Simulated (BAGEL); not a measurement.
# [C4H2N2]+ (SMILES [H]/N=C(\[C]=[CH+])C#N): UHF/3-21G (density fitting with qzvpp-jkfit)

Aim: the vertical ionisation energy of [C4H2N2]+ at UHF/3-21G (density fitting with qzvpp-jkfit), from 2 runs. 

The calculation is run with BAGEL 1.2.2.

3 further runs of the same task are left out: 3 that didn't finish. Runs told in other sessions of the task aren't counted.

### 1 The molecule

The species is [C4H2N2]+ (8 atoms), meant as a doublet with charge +1. SMILES: `[H]/N=C(\[C]=[CH+])C#N`. The shape is that of a GFN2-xTB optimisation. This is one conformer, not always the lowest.

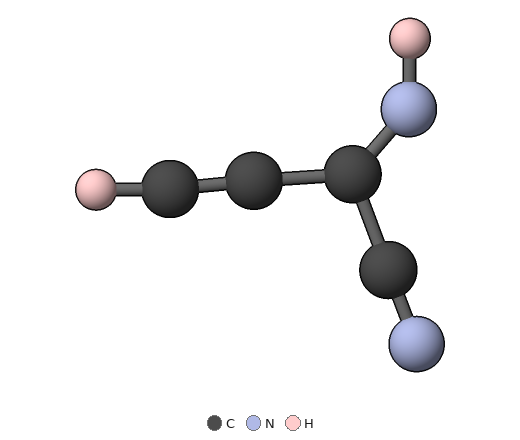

Viewed from a chosen angle; carbon dark grey, nitrogen light blue, hydrogen pink.

### 2 A single-point energy at UHF/3-21G (density fitting with qzvpp-jkfit)

File input.json:

```json
{ "bagel" : [

{
  "title" : "molecule",
  "basis" : "3-21g",
  "df_basis" : "qzvpp-jkfit",
  "angstrom" : "true",
  "geometry" : [
    { "atom" : "C", "xyz" : [       2.028350,       0.016850,       0.152710 ] },
    { "atom" : "C", "xyz" : [       0.830760,      -0.092400,       0.075410 ] },
    { "atom" : "C", "xyz" : [      -0.581240,      -0.176880,      -0.021780 ] },
    { "atom" : "N", "xyz" : [      -1.397240,      -1.094540,       0.032930 ] },
    { "atom" : "C", "xyz" : [      -1.075270,       1.183990,      -0.233820 ] },
    { "atom" : "N", "xyz" : [      -1.465870,       2.236260,      -0.397490 ] },
    { "atom" : "H", "xyz" : [       3.085590,       0.021020,       0.233590 ] },
    { "atom" : "H", "xyz" : [      -1.425090,      -2.094300,       0.158440 ] }
  ]
},

{
  "title" : "uhf",
  "charge" : 1,
  "nopen" : 1
},

{
  "title" : "print",
  "file" : "orbitals.molden",
  "orbitals" : "true"
}

]}
```

The run is started by

```bash
$ BAGEL_NUM_THREADS=1 BAGEL input.json > input.out
```

Output (excerpt; [...] marks lines left out):

```text
* using 1 threads per process

  ===============================================================
  ===============================================================

  *** Geometry ***

  { "atom" : "C", "xyz" : [      3.833026,      0.031842,      0.288580 ] },
  { "atom" : "C", "xyz" : [      1.569909,     -0.174611,      0.142504 ] },
  { "atom" : "C", "xyz" : [     -1.098384,     -0.334255,     -0.041158 ] },
  { "atom" : "N", "xyz" : [     -2.640401,     -2.068381,      0.062229 ] },
  { "atom" : "C", "xyz" : [     -2.031966,      2.237417,     -0.441856 ] },
  { "atom" : "N", "xyz" : [     -2.770093,      4.225919,     -0.751147 ] },
  { "atom" : "H", "xyz" : [      5.830920,      0.039722,      0.441421 ] },
  { "atom" : "H", "xyz" : [     -2.693030,     -3.957653,      0.299408 ] },

  Number of auxiliary basis functions:      490

  Since a DF basis is specified, we compute 2- and 3-index integrals:
    o Being stored without compression. Storage requirement is 0.013 GB

  Number of basis functions:       58
  Number of electrons      :       40

    * METHOD: MOLECULE                             0.44

  *** Open-shell HF ***

  === Nuclear Repulsion ===
   170.7723479083

      * DIIS with orbital gradients will be used.

  === UHF iteration (3-21g) ===
      0       -259.33678309          0.05592334           0.17
      1       -259.40983505          0.05629523           0.17
      2       -259.40567238          0.06122524           0.19
      3       -259.60721497          0.00399228           0.16
      4       -259.61239817          0.00189811           0.16
      5       -259.61378653          0.00084841           0.16
      6       -259.61448084          0.00035956           0.17
      7       -259.61492096          0.00019085           0.18
      8       -259.61535026          0.00014207           0.16
      9       -259.61566418          0.00013021           0.16
     10       -259.61591697          0.00011554           0.17
     11       -259.61637056          0.00011300           0.16
     12       -259.61666954          0.00010959           0.16
     13       -259.61687982          0.00010556           0.16
     14       -259.61727193          0.00010808           0.16
     15       -259.61739961          0.00009325           0.16
     16       -259.61796717          0.00009503           0.16
     17       -259.61849995          0.00008753           0.16
     18       -259.61859729          0.00007395           0.17
     19       -259.61881165          0.00003609           0.16
     20       -259.61881189          0.00003017           0.17
     21       -259.61882640          0.00001947           0.16
     22       -259.61883063          0.00001453           0.16
     23       -259.61883212          0.00000650           0.16
     24       -259.61883246          0.00000483           0.16
     25       -259.61883286          0.00000442           0.16
     26       -259.61883327          0.00000409           0.16
[... 13 lines of this table left out ...]
     40       -259.61883518          0.00000012           0.17
     41       -259.61883518          0.00000008           0.18
     42       -259.61883518          0.00000006           0.17
     43       -259.61883518          0.00000006           0.17
     44       -259.61883518          0.00000005           0.17
     45       -259.61883518          0.00000004           0.18
     46       -259.61883518          0.00000004           0.17
     47       -259.61883518          0.00000003           0.17
     48       -259.61883518          0.00000003           0.17
     49       -259.61883518          0.00000002           0.17
     50       -259.61883518          0.00000002           0.17
     51       -259.61883518          0.00000001           0.17
     52       -259.61883518          0.00000001           0.16
    * SCF iteration converged.

    * S^2 (UHF) is 1.1665

    * Permanent dipole moment:
           (   -0.418122,     2.592121,    -0.363032) a.u.

    * METHOD: UHF                                  9.10

    * METHOD: PRINT                                0.02

  ===============================================================
```

Wall time 10 s (1 thread of AMD EPYC, shared host); peak memory 0.093 GiB.

### 3 Singlet [C4H2N2]2+ at the same level

File input.json:

```json
{ "bagel": [

{
  "title": "molecule",
  "basis": "3-21g",
  "df_basis": "qzvpp-jkfit",
  "angstrom": true,
  "geometry": [
    { "atom": "C", "xyz": [       2.028350,       0.016850,       0.152710 ] },
    { "atom": "C", "xyz": [       0.830760,      -0.092400,       0.075410 ] },
    { "atom": "C", "xyz": [      -0.581240,      -0.176880,      -0.021780 ] },
    { "atom": "N", "xyz": [      -1.397240,      -1.094540,       0.032930 ] },
    { "atom": "C", "xyz": [      -1.075270,       1.183990,      -0.233820 ] },
    { "atom": "N", "xyz": [      -1.465870,       2.236260,      -0.397490 ] },
    { "atom": "H", "xyz": [       3.085590,       0.021020,       0.233590 ] },
    { "atom": "H", "xyz": [      -1.425090,      -2.094300,       0.158440 ] }
  ]
},

{
  "title": "hf",
  "charge": 2
},

{
  "title": "print",
  "file": "orbitals.molden",
  "orbitals": true
}

]}
```

The run is started by

```bash
$ BAGEL_NUM_THREADS=1 BAGEL input.json > input.out
```

Output:

```text
* using 1 threads per process

  ===============================================================
  ===============================================================

  *** Geometry ***

  { "atom" : "C", "xyz" : [      3.833026,      0.031842,      0.288580 ] },
  { "atom" : "C", "xyz" : [      1.569909,     -0.174611,      0.142504 ] },
  { "atom" : "C", "xyz" : [     -1.098384,     -0.334255,     -0.041158 ] },
  { "atom" : "N", "xyz" : [     -2.640401,     -2.068381,      0.062229 ] },
  { "atom" : "C", "xyz" : [     -2.031966,      2.237417,     -0.441856 ] },
  { "atom" : "N", "xyz" : [     -2.770093,      4.225919,     -0.751147 ] },
  { "atom" : "H", "xyz" : [      5.830920,      0.039722,      0.441421 ] },
  { "atom" : "H", "xyz" : [     -2.693030,     -3.957653,      0.299408 ] },

  Number of auxiliary basis functions:      490

  Since a DF basis is specified, we compute 2- and 3-index integrals:
    o Being stored without compression. Storage requirement is 0.013 GB

  Number of basis functions:       58
  Number of electrons      :       40

    * METHOD: MOLECULE                             0.40

  *** RHF ***

  === Nuclear Repulsion ===
   170.7723479083

      * DIIS with orbital gradients will be used.

  === RHF iteration (3-21g) ===
      0       -258.47105051          0.03494487           0.09
      1       -257.21699171          0.07799820           0.08
      2       -258.77256669          0.01546515           0.08
      3       -258.82683891          0.00690439           0.09
      4       -258.84519757          0.00357171           0.08
      5       -258.85321712          0.00181289           0.09
      6       -258.85756765          0.00090557           0.08
      7       -258.85973885          0.00059981           0.08
      8       -258.86060221          0.00046053           0.08
      9       -258.86136575          0.00035570           0.09
     10       -258.86177389          0.00027665           0.10
     11       -258.86208007          0.00020954           0.10
     12       -258.86219023          0.00012927           0.10
     13       -258.86224842          0.00011318           0.08
     14       -258.86230884          0.00005672           0.08
     15       -258.86231705          0.00003125           0.11
     16       -258.86231899          0.00001902           0.08
     17       -258.86231943          0.00001452           0.08
     18       -258.86231992          0.00001370           0.08
     19       -258.86232016          0.00001391           0.08
     20       -258.86232021          0.00001400           0.08
     21       -258.86231938          0.00001239           0.08
     22       -258.86231834          0.00001011           0.08
     23       -258.86231799          0.00000835           0.08
     24       -258.86231777          0.00000732           0.08
     25       -258.86231773          0.00000642           0.08
     26       -258.86231775          0.00000558           0.08
     27       -258.86231785          0.00000526           0.08
     28       -258.86231788          0.00000497           0.08
     29       -258.86231799          0.00000498           0.08
     30       -258.86231801          0.00000495           0.08
     31       -258.86231801          0.00000495           0.08
     32       -258.86231800          0.00000494           0.09
     33       -258.86231800          0.00000500           0.08
     34       -258.86231806          0.00000512           0.08
     35       -258.86231804          0.00000511           0.08
     36       -258.86231801          0.00000503           0.08
     37       -258.86231801          0.00000503           0.08
     38       -258.86231802          0.00000509           0.08
     39       -258.86231802          0.00000506           0.08
     40       -258.86231800          0.00000471           0.08
     41       -258.86231803          0.00000481           0.08
     42       -258.86231803          0.00000481           0.08
     43       -258.86231803          0.00000475           0.08
     44       -258.86231802          0.00000474           0.08
     45       -258.86231804          0.00000482           0.08
     46       -258.86231800          0.00000468           0.08
     47       -258.86231800          0.00000467           0.09
     48       -258.86231801          0.00000478           0.08
     49       -258.86231799          0.00000458           0.09
     50       -258.86231794          0.00000422           0.08
     51       -258.86231780          0.00000293           0.08
     52       -258.86231775          0.00000239           0.08
     53       -258.86231774          0.00000184           0.08
     54       -258.86231774          0.00000102           0.09
     55       -258.86231774          0.00000074           0.08
     56       -258.86231774          0.00000058           0.08
     57       -258.86231774          0.00000032           0.08
     58       -258.86231774          0.00000028           0.08
     59       -258.86231774          0.00000028           0.08
     60       -258.86231774          0.00000029           0.08
     61       -258.86231774          0.00000029           0.08
     62       -258.86231774          0.00000028           0.08
     63       -258.86231774          0.00000024           0.08
     64       -258.86231774          0.00000019           0.08
     65       -258.86231774          0.00000016           0.08
     66       -258.86231774          0.00000009           0.08
     67       -258.86231774          0.00000007           0.08
     68       -258.86231774          0.00000006           0.08
     69       -258.86231774          0.00000003           0.08
     70       -258.86231774          0.00000003           0.08
     71       -258.86231774          0.00000003           0.08
     72       -258.86231774          0.00000003           0.08
     73       -258.86231774          0.00000003           0.08
     74       -258.86231774          0.00000003           0.08
     75       -258.86231774          0.00000003           0.08
     76       -258.86231774          0.00000003           0.09
     77       -258.86231774          0.00000003           0.08
     78       -258.86231774          0.00000003           0.08
     79       -258.86231774          0.00000003           0.09
     80       -258.86231774          0.00000003           0.09
     81       -258.86231774          0.00000003           0.09
     82       -258.86231774          0.00000003           0.08
     83       -258.86231774          0.00000002           0.08
     84       -258.86231774          0.00000002           0.08
     85       -258.86231774          0.00000002           0.08
     86       -258.86231774          0.00000001           0.08
     87       -258.86231774          0.00000001           0.08
    * SCF iteration converged.

    * Permanent dipole moment:
           (   -0.370064,     3.320525,    -0.452123) a.u.

    * METHOD: HF                                   7.50

    * METHOD: PRINT                                0.02

  ===============================================================
```

It took 8.4 s on 1 thread of AMD EPYC, shared host; peak memory 0.089 GiB.

### 4 Results

Level: UHF/3-21G (density fitting with qzvpp-jkfit).

| quantity | value |
| --- | --- |
| doublet [C4H2N2]+: total energy | -259.61884 Eh |
| doublet [C4H2N2]+: ⟨S²⟩ | 1.167 |
| singlet [C4H2N2]2+: total energy | -258.86232 Eh |
| singlet [C4H2N2]2+: HOMO energy | -23.65 eV |
| singlet [C4H2N2]2+: LUMO energy | -17.53 eV |
| singlet [C4H2N2]2+: HOMO–LUMO gap | 6.12 eV |
| vertical ionisation energy (to the singlet dication) | 20.586 eV |

Removing an electron at fixed nuclei costs 20.59 eV (475 kcal/mol). Only the singlet of the ionised species was computed; a triplet could lie lower. ⟨S²⟩ (doublet [C4H2N2]+) is 1.17 where a pure doublet has 0.75: the reference is spin-contaminated.
